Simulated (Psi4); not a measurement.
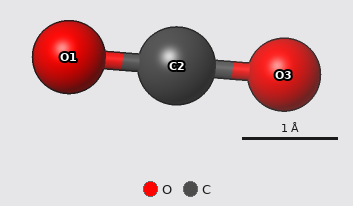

Fig. 1: The structure as given in the input (ball-and-stick view, seen at a tilt; atoms are numbered from 1 in the order of the input). Bond lengths as drawn: C–O 1.14 Å.

Run report: CO2, geometry relaxation (part 1 of 3)

CO2, SMILES O=C=O, computed with B3LYP/6-31G, RKS (Psi4 1.11).

The geometry comes from this level: GFN2-xTB (4 decimals).

The input (run.py):
```python
import psi4
from rdkit import Chem

psi4.set_memory('1600 MB')
psi4.set_num_threads(1)
psi4.core.set_output_file('run.log', False)

rd = Chem.SDMolSupplier('co2.sdf', removeHs=False, sanitize=False)[0]
xyz = rd.GetConformer().GetPositions()
atoms = '\n'.join(f'{a.GetSymbol()} {x:.4f} {y:.4f} {z:.4f}' for a, (x, y, z) in zip(rd.GetAtoms(), xyz))
mol = psi4.geometry('0 1\n' + atoms + '')

psi4.set_options({
    'basis': '6-31G',
    'reference': 'rks',
    'geom_maxiter': 60,
})

e_tot = psi4.optimize("b3lyp")
print('E =', round(e_tot, 9))
print(mol.to_string(dtype='xyz', units='Angstrom'))
```

File co2.sdf:
```

     RDKit          3D

  3  2  0  0  0  0  0  0  0  0999 V2000
    0.3674   -1.0795    0.0872 O   0  0  0  0  0  0  0  0  0  0  0  0
    0.0002    0.0001    0.0001 C   0  0  0  0  0  0  0  0  0  0  0  0
   -0.3675    1.0794   -0.0873 O   0  0  0  0  0  0  0  0  0  0  0  0
  2  1  2  0
  3  2  2  0
M  END
$$$$
```

Launch command:
```bash
python run.py
```

Log:
```
gradient() will perform analytic gradient computation.

   => Loading Basis Set <=

    Name: 6-31G
    Role: ORBITAL
    Keyword: BASIS

         ---------------------------------------------------------
                                   SCF
                              RKS Reference
                        1 Threads,   1525 MiB Core
         ---------------------------------------------------------

  ==> Geometry <==

    Molecular point group: cs
    Full point group: Cs

    Geometry (in Angstrom), charge = 0, multiplicity = 1:

       Center              X                  Y                   Z               Mass
    ------------   -----------------  -----------------  -----------------  -----------------
         O            0.364811206024    -1.083876487347     0.000000000000    15.994914619570
         C            0.000211787642     0.000109524608     0.000000000000    12.000000000000
         O           -0.364970097257     1.083794317775     0.000000000000    15.994914619570

  Running in cs symmetry.

  Rotational constants: A = 18394560.48701  B =      0.40293  C =      0.40293 [cm^-1]
  Rotational constants: A = 551455050223.05835  B =  12079.50703  C =  12079.50677 [MHz]
  Nuclear repulsion =   59.228816780227298

  Charge       = 0
  Multiplicity = 1
  Electrons    = 22
  Nalpha       = 11
  Nbeta        = 11

  ==> Algorithm <==

  SCF Algorithm Type is DF.
  DIIS enabled.
  MOM disabled.
  Fractional occupation disabled.
  Guess Type is SAD.
  Energy threshold   = 1.00e-08
  Density threshold  = 1.00e-08
  Integral threshold = 1.00e-12

  ==> Primary Basis <==

  Basis Set: 6-31G
    Blend: 6-31G
    Number of shells: 15
    Number of basis functions: 27
    Number of Cartesian functions: 27
    Spherical Harmonics?: false
    Max angular momentum: 1

  ==> DFT Potential <==

   => LibXC <=

    Version 7.1.2

   => Composite Functional: B3LYP <=

    B3LYP Hyb-GGA Exchange-Correlation Functional

    Deriv               =              1
    GGA                 =           TRUE
    Meta                =          FALSE

    Exchange Hybrid     =           TRUE
    MP2 Hybrid          =          FALSE

   => Exchange Functionals <=

    0.0800   Slater exchange
    0.7200         Becke 88

   => Exact (HF) Exchange <=

    0.2000               HF

   => Correlation Functionals <=

    0.1900   Vosko, Wilk & Nusair (VWN5_RPA)
    0.8100   Lee, Yang & Parr

   => LibXC Density Thresholds  <==

    XC_HYB_GGA_XC_B3LYP:  1.00E-15

   => Molecular Quadrature <=

    Radial Scheme          =       TREUTLER
    Pruning Scheme         =           NONE
    Nuclear Scheme         =       TREUTLER

    Blocking Scheme        =         OCTREE
    BS radius alpha        =              1
    Pruning alpha          =              1
    Radial Points          =             75
    Spherical Points       =            302
    Total Points           =          63858
    Total Blocks           =            547
    Max Points             =            255
    Max Functions          =             27
    Weights Tolerance      =       1.00E-15

   => Loading Basis Set <=

    Name: (6-31G AUX)
    Role: JKFIT
    Keyword: DF_BASIS_SCF

  ==> Integral Setup <==

  DFHelper Memory: AOs need 0.002 GiB; user supplied 1.071 GiB.
  SCF_SUBTYPE=INCORE selected. In-core MEM_DF algorithm will be used.
  Using in-core AOs.

  ==> MemDFJK: Density-Fitted J/K Matrices <==

    J tasked:                   Yes
    K tasked:                   Yes
    wK tasked:                   No
    Memory [MiB]:              1096
    Algorithm:                 Core
    Schwarz Cutoff:           1E-12
    Mask sparsity (%):       0.2743
    Fitting Condition:        1E-10

   => Auxiliary Basis Set <=

  Basis Set: (6-31G AUX)
    Blend: CC-PVDZ-JKFIT
    Number of shells: 72
    Number of basis functions: 243
    Number of Cartesian functions: 243
    Spherical Harmonics?: false
    Max angular momentum: 3

  Cached 100.0% of DFT collocation blocks in 0.047 [GiB].

  Minimum eigenvalue in the overlap matrix is 9.0584473515E-03.
  Reciprocal condition number of the overlap matrix is 2.5504828785E-03.
    Using symmetric orthogonalization.

  ==> Pre-Iterations <==

  SCF Guess: Superposition of Atomic Densities via on-the-fly atomic UHF (no occupation information).

   -------------------------
    Irrep   Nso     Nmo
   -------------------------
     A'        21      21
     A"         6       6
   -------------------------
    Total      27      27
   -------------------------

  ==> Iterations <==

                           Total Energy        Delta E     RMS |[F,P]|

   @DF-RKS iter SAD:  -188.26369526772206   -1.88264e+02   0.00000e+00
   @DF-RKS iter   1:  -188.34253524649421   -7.88400e-02   2.94734e-02 ADIIS/DIIS
   @DF-RKS iter   2:  -188.10742453446164    2.35111e-01   4.65879e-02 ADIIS/DIIS
   @DF-RKS iter   3:  -188.48972916062075   -3.82305e-01   3.97941e-03 ADIIS/DIIS
   @DF-RKS iter   4:  -188.49247706562176   -2.74791e-03   2.50492e-04 ADIIS/DIIS
   @DF-RKS iter   5:  -188.49249248438372   -1.54188e-05   3.14178e-05 DIIS
   @DF-RKS iter   6:  -188.49249236598371    1.18400e-07   4.00987e-05 DIIS
   @DF-RKS iter   7:  -188.49249266065019   -2.94666e-07   8.19834e-07 DIIS
   @DF-RKS iter   8:  -188.49249266076640   -1.16216e-10   4.43816e-08 DIIS
   @DF-RKS iter   9:  -188.49249266076660   -1.98952e-13   2.45595e-09 DIIS
  Energy and wave function converged.

  ==> Post-Iterations <==

   Electrons on quadrature grid:
      Ntotal   =   21.9999998624 ; deviation = -1.376e-07

    Orbital Energies [Eh]
    ---------------------

    Doubly Occupied:

       1Ap   -19.243337     2Ap   -19.243218     3Ap   -10.393750
       4Ap    -1.207361     5Ap    -1.172227     6Ap    -0.553688
       1App   -0.542967     7Ap    -0.542967     8Ap    -0.515676
       2App   -0.373907     9Ap    -0.373907

    Virtual:

      10Ap     0.026226     3App    0.026226    11Ap     0.078901
      12Ap     0.369789     4App    0.459389    13Ap     0.459389
      14Ap     0.655346    15Ap     0.763251    16Ap     0.857182
       5App    0.882252    17Ap     0.882252    18Ap     1.051936
       6App    1.051936    19Ap     1.091616    20Ap     1.663194
      21Ap     1.949072

    Final Occupation by Irrep:
             Ap   App
    DOCC [     9,    2 ]
    NA   [     9,    2 ]
    NB   [     9,    2 ]

  @DF-RKS Final Energy:  -188.49249266076660

   => Energetics <=

    Nuclear Repulsion Energy =             59.2288167802272980
    One-Electron Energy =                -373.9948507983847321
    Two-Electron Energy =                 144.5395182498655799
    DFT Exchange-Correlation Energy =     -18.2659768924747574
    Empirical Dispersion Energy =           0.0000000000000000
    VV10 Nonlocal Energy =                  0.0000000000000000
    Total Energy =                       -188.4924926607666009

Computation Completed

Properties will be evaluated at   0.000000,   0.000000,   0.000000 [a0]

Properties computed using the SCF density matrix

 Multipole Moments:

 ------------------------------------------------------------------------------------
     Multipole            Electronic (a.u.)      Nuclear  (a.u.)        Total (a.u.)
 ------------------------------------------------------------------------------------

 L = 1.  Multiply by 2.5417464519 to convert [e a0] to [Debye]
 Dipole X            :          0.0002274           -0.0000008            0.0002267
 Dipole Y            :          0.0002955           -0.0000004            0.0002951
 Dipole Z            :          0.0000000            0.0000000            0.0000000
 Magnitude           :                                                    0.0003721

 ------------------------------------------------------------------------------------

	total time  =          3 seconds =       0.05 minutes

         ------------------------------------------------------------
                                   SCF GRAD
         ------------------------------------------------------------

  ==> Geometry <==

    Molecular point group: cs
    Full point group: Cs

    Geometry (in Angstrom), charge = 0, multiplicity = 1:

       Center              X                  Y                   Z               Mass
    ------------   -----------------  -----------------  -----------------  -----------------
         O            0.364811206024    -1.083876487347     0.000000000000    15.994914619570
         C            0.000211787642     0.000109524608     0.000000000000    12.000000000000
         O           -0.364970097257     1.083794317775     0.000000000000    15.994914619570

  Nuclear repulsion =   59.228816780227298

  ==> Basis Set <==

  Basis Set: 6-31G
    Blend: 6-31G
    Number of shells: 15
    Number of basis functions: 27
    Number of Cartesian functions: 27
    Spherical Harmonics?: false
    Max angular momentum: 1

  ==> DFJKGrad: Density-Fitted SCF Gradients <==

    Gradient:                    1
    J tasked:                  Yes
    K tasked:                  Yes
    wK tasked:                  No
    Integrals threads:           1
    Memory [MiB]:             1144
    Schwarz Cutoff:          1E-12
    Fitting Condition:       1E-10

   => Auxiliary Basis Set <=

  Basis Set: (6-31G AUX)
    Blend: CC-PVDZ-JKFIT
    Number of shells: 72
    Number of basis functions: 243
    Number of Cartesian functions: 243
    Spherical Harmonics?: false
    Max angular momentum: 3

   => Molecular Quadrature <=

    Radial Scheme          =       TREUTLER
    Pruning Scheme         =           NONE
    Nuclear Scheme         =       TREUTLER

    Blocking Scheme        =         OCTREE
    BS radius alpha        =              1
    Pruning alpha          =              1
    Radial Points          =             75
    Spherical Points       =            302
    Total Points           =          63858
    Total Blocks           =            547
    Max Points             =            255
    Max Functions          =             27
    Weights Tolerance      =       1.00E-15

  -Total Gradient:
     Atom            X                  Y                   Z
    ------   -----------------  -----------------  -----------------
       1       -0.031036789738     0.092145589274     0.000000000000
       2       -0.000045302202     0.000220746023     0.000000000000
       3        0.031082181823    -0.092366315926     0.000000000000

	total time  =          0 seconds =       0.00 minutes

    			-----------------------------------------

    			 OPTKING 3.0: for geometry optimizations

    			        with contributions from

    			-----------------------------------------

	                            ===> Fragment 1 <==

	 Z (Atomic Numbers)          Masses                          Geom
	       8.000000            15.994915          0.68939327 -2.04822971  0.00000000
	       6.000000            12.000000          0.00040022  0.00020697  0.00000000
	       8.000000            15.994915         -0.68969353  2.04807444  0.00000000

	 - Coordinate -           - BOHR/RAD -       - ANG/DEG -
	 R(1,2)           =         2.161204           1.143660
	 R(2,3)           =         2.161016           1.143560
	 L(1,2,3)         =         3.141026         179.967528
	 l(1,2,3)         =         3.141593         180.000000

	        --- Internal Coordinate Step in ANG or DEG, aJ/ANG or AJ/DEG ---
	-------------------------------------------------------------------------------
	           Coordinate      Previous         Force          Change          New
	           ----------      --------        ------          ------        ------
	               R(1,2)       1.14366        0.80107        0.03663       1.18029
	               R(2,3)       1.14356        0.80291        0.03670       1.18026
	             L(1,2,3)     179.96753        0.00001        0.01942     179.98695
	             l(1,2,3)     180.00000        0.00000        0.00000     180.00000
	-------------------------------------------------------------------------------

	                                 ==> Convergence Check <==

	Measures of convergence in internal coordinates in au.

	Criteria marked as inactive (o), active & met (*), and active & unmet ( ).

	----------------------------------------------------------------------------------------------~
	   Step    Total Energy     Delta E     Max Force     RMS Force      Max Disp      RMS Disp   ~
	----------------------------------------------------------------------------------------------~
	  Convergence Criteria     1.00e-06 *    3.00e-04 *             o    1.20e-03 *             o~
	----------------------------------------------------------------------------------------------~
	     1    -188.49249266   -1.88e+02      9.75e-02      6.88e-02 o    6.93e-02      4.90e-02 o  ~
	----------------------------------------------------------------------------------------------

Next Geometry in Ang
	Fragment 1 (Ang)

	    O   0.3765660436  -1.1185938236   0.0000000000
	    C   0.0000989253   0.0000486014   0.0000000000
	    O  -0.3766120725   1.1185725772   0.0000000000

    Structure for next step:
    Molecular point group: cs
    Full point group: C1v

    Geometry (in Angstrom), charge = 0, multiplicity = 1:

    O            0.000097781213     0.000000000000    -1.180279109511
    C            0.000097781213     0.000000000000     0.000012534962
    O           -0.000171140439     0.000000000000     1.180269705300

gradient() will perform analytic gradient computation.

  ==> Geometry <==

    Molecular point group: cs
    Full point group: C1v

    Geometry (in Angstrom), charge = 0, multiplicity = 1:
```

Timing: the Psi4 run behind this (3 atoms in its input) took 14 s of wall time on one thread of AMD EPYC 7R43 (Zen 3). The host was shared with other jobs.
